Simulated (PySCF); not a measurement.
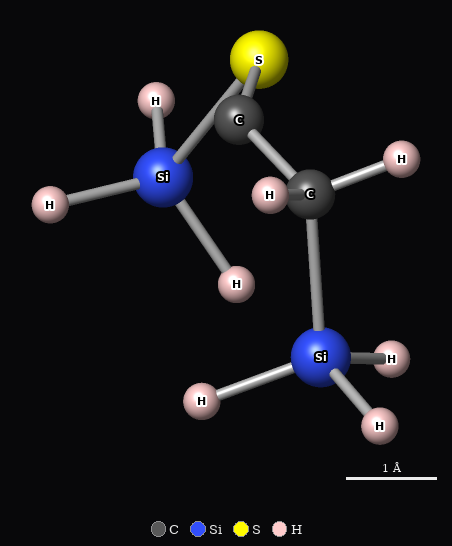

**Figure 1.** The input geometry (ball-and-stick view, seen at an oblique angle).

# Run report: C2H8SSi2, geometry relaxation

C2H8SSi2, multiplicity 3, SMILES [SiH3]C[C]S[SiH3], computed with PBE0-D3(BJ)/def2-SVP geometry optimisation, gas phase (PySCF 2.14.0).

## The program's output
```
step   0  E = -1057.24680466  max force = 0.027897
step   1  E = -1057.25278682  max force = 0.003287
step   2  E = -1057.25303691  max force = 0.000820
step   3  E = -1057.25315402  max force = 0.001089
step   4  E = -1057.25320499  max force = 0.001132
step   5  E = -1057.25326166  max force = 0.000669
step   6  E = -1057.25329053  max force = 0.000431
step   7  E = -1057.25330429  max force = 0.000608
step   8  E = -1057.25331367  max force = 0.000385
optimisation converged
```

## Trajectory as extended XYZ (Å, eV, eV/Å), 9 frames, from step=0 to step=8
```
13
Properties=species:S:1:pos:R:3:forces:R:3 step=0 energy=-28769.15092
C    -0.3019    1.1315   -0.9194   -0.1363  -0.1083  -0.3616
C    -1.5673    0.7475   -0.3110    0.4352  -0.3380   0.6407
Si   -1.4548   -0.9230    0.6454    0.7945   1.4345  -0.0767
S     1.1561    1.7228   -0.3483    0.4127   0.3425   0.1734
Si    2.4758   -0.0150   -0.2819   -0.6850   0.8237   0.4065
H    -1.9247    1.5210    0.3909   -0.1067   0.0710   0.1121
H    -2.3187    0.6378   -1.0806   -0.6120  -0.0940  -0.5232
H    -2.7680   -1.2927    1.0684   -1.2372  -0.4835   0.4319
H    -0.8660   -1.9229   -0.2210    0.3176  -0.6732  -0.5236
H    -0.5772   -0.7260    1.8311    0.0611  -0.0395   0.1038
H     2.1327   -0.8062    0.9107    0.0779  -0.3692   0.2365
H     3.7737    0.6524   -0.1627    0.5920  -0.0510   0.0088
H     2.2507   -0.7443   -1.5141    0.0863  -0.5151  -0.6285
13
Properties=species:S:1:pos:R:3:forces:R:3 step=1 energy=-28769.31370
C    -0.3119    1.1100   -0.9318   -0.0058  -0.0041   0.0459
C    -1.5762    0.7248   -0.2914   -0.0405   0.1257  -0.0310
Si   -1.4392   -0.8497    0.7708    0.1169  -0.0820  -0.0849
S     1.1562    1.7399   -0.3485   -0.0696   0.0328   0.0062
Si    2.4211   -0.0228   -0.2721    0.1690  -0.0622  -0.0268
H    -1.9681    1.5400    0.3525    0.0138  -0.0147  -0.0276
H    -2.3439    0.5490   -1.0685    0.0459  -0.0378   0.0653
H    -2.7804   -1.2861    1.2428   -0.1517   0.0032   0.0628
H    -0.8550   -1.9399   -0.0662    0.0390  -0.0201   0.0075
H    -0.5576   -0.6185    1.9539    0.0055   0.0393  -0.0212
H     2.1016   -0.9053    0.8902   -0.0356   0.0359  -0.0232
H     3.8152    0.5027   -0.1461   -0.0504  -0.0167   0.0356
H     2.2783   -0.7904   -1.5406   -0.0367   0.0008  -0.0087
13
Properties=species:S:1:pos:R:3:forces:R:3 step=2 energy=-28769.32051
C    -0.3044    1.1069   -0.9181   -0.0110   0.0109   0.0087
C    -1.5768    0.7190   -0.2982   -0.0049   0.0211  -0.0062
Si   -1.4404   -0.8414    0.7878    0.0165  -0.0418  -0.0124
S     1.1534    1.7308   -0.3055   -0.0056   0.0213   0.0015
Si    2.4290   -0.0296   -0.2936    0.0422  -0.0280  -0.0245
H    -1.9874    1.5383    0.3266   -0.0048  -0.0076  -0.0029
H    -2.3283    0.5192   -1.0824    0.0101  -0.0123   0.0022
H    -2.7941   -1.2737    1.2527   -0.0149   0.0153   0.0115
H    -0.8248   -1.9445   -0.0113    0.0017   0.0069   0.0083
H    -0.5798   -0.5641    1.9760    0.0070   0.0082  -0.0017
H     2.0703   -0.9639    0.8130   -0.0230   0.0037  -0.0022
H     3.8156    0.4866   -0.0988   -0.0072  -0.0041   0.0170
H     2.3080   -0.7303   -1.6031   -0.0059   0.0063   0.0006
13
Properties=species:S:1:pos:R:3:forces:R:3 step=3 energy=-28769.32369
C    -0.3005    1.1144   -0.9146   -0.0274   0.0257  -0.0082
C    -1.5748    0.7143   -0.3080    0.0149  -0.0560   0.0096
Si   -1.4208   -0.8283    0.8041   -0.0379   0.0155   0.0312
S     1.1493    1.7285   -0.2745    0.0504   0.0038  -0.0034
Si    2.4152   -0.0417   -0.3105   -0.0395   0.0061  -0.0003
H    -2.0060    1.5330    0.3025   -0.0170   0.0038   0.0051
H    -2.3134    0.4886   -1.0963   -0.0027   0.0012  -0.0228
H    -2.7760   -1.2634    1.2723    0.0434   0.0095  -0.0105
H    -0.7789   -1.9380    0.0362   -0.0194   0.0048  -0.0024
H    -0.5722   -0.5052    1.9896    0.0005  -0.0111   0.0021
H     1.9886   -1.0237    0.7282    0.0003  -0.0068  -0.0029
H     3.7957    0.4435   -0.0243    0.0163  -0.0003   0.0012
H     2.3338   -0.6684   -1.6598    0.0184   0.0037   0.0014
13
Properties=species:S:1:pos:R:3:forces:R:3 step=4 energy=-28769.32508
C    -0.2942    1.1099   -0.9056   -0.0299   0.0235  -0.0029
C    -1.5748    0.7057   -0.3135    0.0348  -0.0570   0.0186
Si   -1.4305   -0.8186    0.8257   -0.0236   0.0339   0.0215
S     1.1507    1.7189   -0.2469    0.0447  -0.0114  -0.0071
Si    2.4255   -0.0442   -0.3301   -0.0582   0.0189   0.0110
H    -2.0218    1.5287    0.2800   -0.0181   0.0066  -0.0020
H    -2.2993    0.4646   -1.1103    0.0005   0.0039  -0.0189
H    -2.7904   -1.2451    1.2860    0.0321   0.0034  -0.0081
H    -0.7792   -1.9402    0.0847   -0.0199  -0.0046  -0.0063
H    -0.5964   -0.4738    2.0155    0.0041  -0.0119   0.0007
H     1.9702   -1.0718    0.6503    0.0014  -0.0089  -0.0007
H     3.7966    0.4284    0.0175    0.0108   0.0030  -0.0050
H     2.3838   -0.6089   -1.7081    0.0214   0.0006  -0.0009
13
Properties=species:S:1:pos:R:3:forces:R:3 step=5 energy=-28769.32662
C    -0.2912    1.1118   -0.9055   -0.0109   0.0139   0.0091
C    -1.5714    0.6971   -0.3190    0.0300  -0.0192   0.0206
Si   -1.4292   -0.8073    0.8462   -0.0009   0.0277   0.0008
S     1.1525    1.7155   -0.2352    0.0170  -0.0218  -0.0097
Si    2.4229   -0.0480   -0.3462   -0.0344   0.0209   0.0146
H    -2.0334    1.5235    0.2591   -0.0160   0.0017  -0.0082
H    -2.2858    0.4401   -1.1202    0.0029  -0.0025  -0.0077
H    -2.7890   -1.2192    1.3141    0.0016  -0.0003   0.0007
H    -0.7871   -1.9452    0.1230   -0.0145  -0.0107  -0.0059
H    -0.5928   -0.4484    2.0301    0.0064  -0.0064  -0.0031
H     1.9189   -1.1158    0.5648    0.0028  -0.0037  -0.0018
H     3.7801    0.3992    0.0825    0.0030   0.0037  -0.0070
H     2.4457   -0.5499   -1.7486    0.0129  -0.0032  -0.0024
13
Properties=species:S:1:pos:R:3:forces:R:3 step=6 energy=-28769.32741
C    -0.2895    1.1095   -0.9071    0.0089   0.0004   0.0149
C    -1.5685    0.6913   -0.3201    0.0127   0.0222   0.0093
Si   -1.4351   -0.8026    0.8576    0.0149   0.0041  -0.0103
S     1.1553    1.7129   -0.2364   -0.0143  -0.0135  -0.0075
Si    2.4269   -0.0468   -0.3546    0.0012   0.0081   0.0077
H    -2.0367    1.5215    0.2483   -0.0104  -0.0051  -0.0079
H    -2.2795    0.4275   -1.1228    0.0064  -0.0069   0.0001
H    -2.7964   -1.1921    1.3371   -0.0158   0.0019   0.0083
H    -0.8186   -1.9574    0.1388   -0.0046  -0.0078  -0.0027
H    -0.5854   -0.4482    2.0333    0.0075  -0.0013  -0.0055
H     1.9000   -1.1352    0.5182   -0.0022  -0.0008  -0.0007
H     3.7725    0.3920    0.1187   -0.0044   0.0024  -0.0037
H     2.4951   -0.5189   -1.7660    0.0001  -0.0037  -0.0021
13
Properties=species:S:1:pos:R:3:forces:R:3 step=7 energy=-28769.32778
C    -0.2899    1.1094   -0.9112    0.0153  -0.0064   0.0123
C    -1.5665    0.6906   -0.3202   -0.0044   0.0312  -0.0017
Si   -1.4344   -0.8020    0.8586    0.0089  -0.0102  -0.0076
S     1.1562    1.7139   -0.2449   -0.0209  -0.0004  -0.0033
Si    2.4258   -0.0462   -0.3540    0.0175  -0.0030   0.0007
H    -2.0355    1.5217    0.2463   -0.0051  -0.0067  -0.0035
H    -2.2789    0.4245   -1.1210    0.0070  -0.0066   0.0003
H    -2.7950   -1.1736    1.3545   -0.0111   0.0044   0.0088
H    -0.8430   -1.9667    0.1343   -0.0007  -0.0016  -0.0006
H    -0.5659   -0.4569    2.0232    0.0057   0.0003  -0.0042
H     1.8863   -1.1370    0.5080   -0.0017   0.0011  -0.0006
H     3.7656    0.3908    0.1370   -0.0044   0.0002  -0.0003
H     2.5153   -0.5150   -1.7656   -0.0062  -0.0022  -0.0004
13
Properties=species:S:1:pos:R:3:forces:R:3 step=8 energy=-28769.32804
C    -0.2896    1.1077   -0.9139    0.0127  -0.0086   0.0054
C    -1.5655    0.6912   -0.3204   -0.0145   0.0198  -0.0067
Si   -1.4351   -0.8025    0.8569   -0.0001  -0.0119  -0.0011
S     1.1566    1.7143   -0.2512   -0.0134   0.0094   0.0016
Si    2.4268   -0.0454   -0.3512    0.0166  -0.0084  -0.0041
H    -2.0341    1.5227    0.2456   -0.0007  -0.0041   0.0003
H    -2.2792    0.4242   -1.1198    0.0060  -0.0030  -0.0018
H    -2.7947   -1.1570    1.3699   -0.0009   0.0044   0.0059
H    -0.8677   -1.9749    0.1256    0.0011   0.0023   0.0000
H    -0.5475   -0.4680    2.0100    0.0027   0.0006  -0.0021
H     1.8826   -1.1346    0.5100   -0.0004   0.0010   0.0005
H     3.7637    0.3940    0.1449   -0.0021  -0.0014   0.0016
H     2.5239   -0.5181   -1.7611   -0.0070   0.0000   0.0005
```

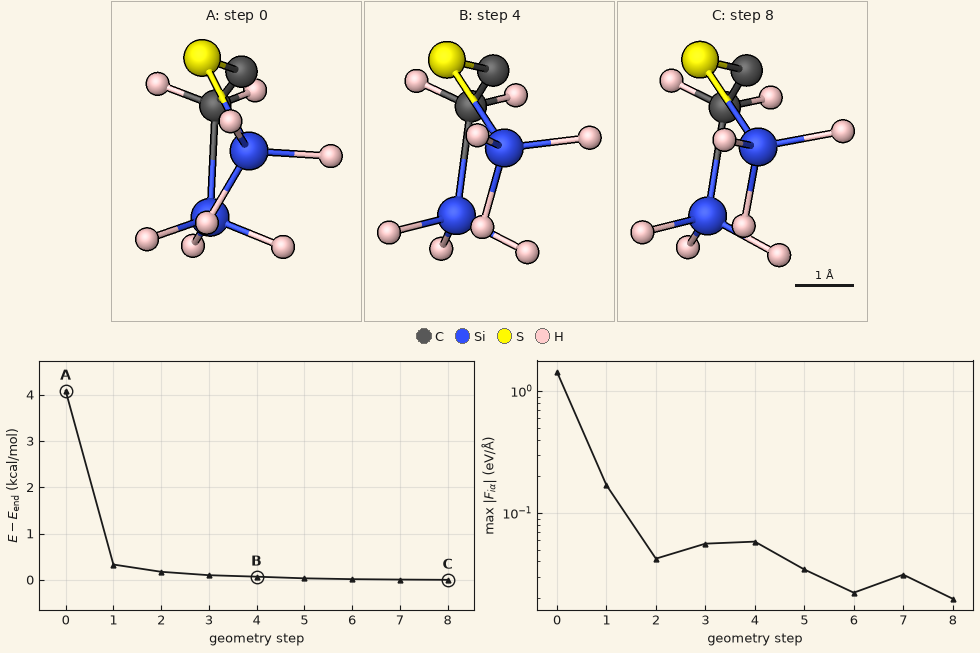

**Figure 2.** Frames of the relaxation (ball-and-stick view, seen at an oblique angle) above the curves, on which the letters mark them (steps are counted from 0).

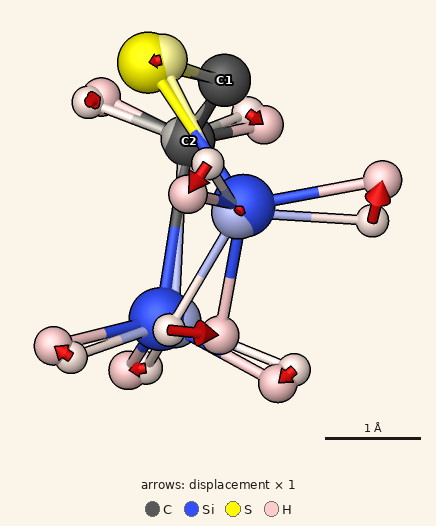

**Figure 3.** Start (faint) and end (solid) with the displacements as red arrows, at true length (ball-and-stick view, seen at an oblique angle). The two geometries are laid on each other by the best rigid fit. The largest move after the best rigid fit is that of H11, 0.60 Å. Largest moves by element: H 0.60 Å, Si 0.15 Å, S 0.14 Å, C 0.06 Å. Distances before and after: Si3–H8 1.428 → 1.496 Å, Si3–H9 1.448 → 1.494 Å, C1–S4 1.674 → 1.703 Å, Si5–H12 1.464 → 1.492 Å. Among the angles that change: S4–Si5–H12 100.1° → 105.7°, H12–Si5–H13 115.9° → 110.5°, C1–S4–Si5 104.8° → 101.0°. After 8 geometry steps the energy has fallen by 4.08 kcal/mol. Largest force component: 1.4 eV/Å at the start, 0.02 eV/Å at the end. (Atoms are counted from 1 in the order of the input.)

The run was set up as follows.

## Input file
```
{"job": {"xc": "PBE0", "basis": "def2-SVP", "d3": "d3bj", "grid": 2, "kind": "geom", "shake": 0.01}, "charge": 0, "multiplicity": 3}
C     -0.301947     1.131481    -0.919453
C     -1.567291     0.747469    -0.310980
Si    -1.454823    -0.922999     0.645372
S      1.156100     1.722753    -0.348285
Si     2.475779    -0.014981    -0.281950
H     -1.924731     1.520987     0.390924
H     -2.318656     0.637767    -1.080619
H     -2.768030    -1.292743     1.068367
H     -0.866028    -1.922897    -0.220959
H     -0.577243    -0.726041     1.831112
H      2.132673    -0.806211     0.910731
H      3.773711     0.652388    -0.162734
H      2.250694    -0.744344    -1.514121
```

The first line tells a small driver script what to run in PySCF; the rest is the geometry in Å.

Command:
```bash
OMP_NUM_THREADS=1 python <driver script> task.json out
```

## Key numbers

| quantity | value |
| --- | --- |
| outcome | converged |
| total energy | −1057.253314 hartree |
| ⟨S²⟩ | 2.010 |
| dipole moment | 0.92 D |
| point group | C1 |
| hardware | 1 CPU thread, shared host |
| wall time | 2.3 min |
| peak memory | 0.64 GiB |

Hardware used: one thread of Arm Neoverse V1. The machine was shared with other jobs.
